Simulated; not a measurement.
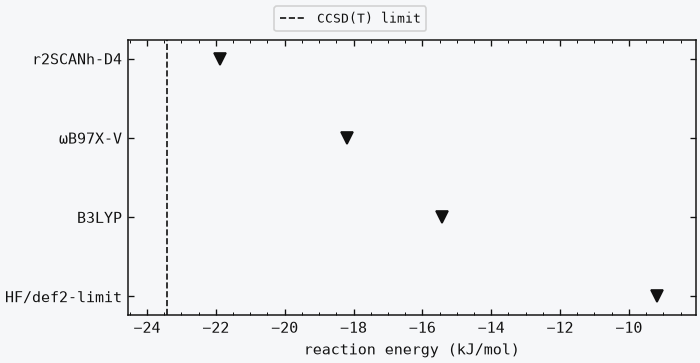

Electronic reaction energy of CH₆GeSe ([CH3][GeH2][SeH]) + CH₅B (BC) → CH₇BGeSe (B[CH2][GeH2][SeH]) + CH₄ (C) (SMILES in brackets) at several levels (functionals in def2-TZVPP unless a basis is named), isolated molecules at PBE0-D4 triple-zeta geometries, minima by their frequencies, no zero-point or thermal terms. The line is frozen-core CCSD(T) at the basis limit (MP2 extrapolated from triple and quadruple zeta, plus CCSD(T) less MP2 in a smaller set). No dispersion term is added to B3LYP.

Question: What do zero-point energy and temperature add?

Answer: Zero-point change 1.3 kJ/mol; at 298.15 K and 1 bar the CCSD(T) limit plus thermal terms gives an enthalpy of reaction of −21.1 and a free energy of −12.8 kJ/mol (harmonic PBE0-D4 modes, ideal gas).

Question: What range do the values span, the line included?

Answer: From −23.4 kJ/mol (CCSD(T) limit) to −9.2 kJ/mol (HF/def2-limit).

Note: no scalar relativity up to krypton; outer-core shells are correlated without core-valence functions, which makes the correlated values less sure; one conformer of each flexible molecule.
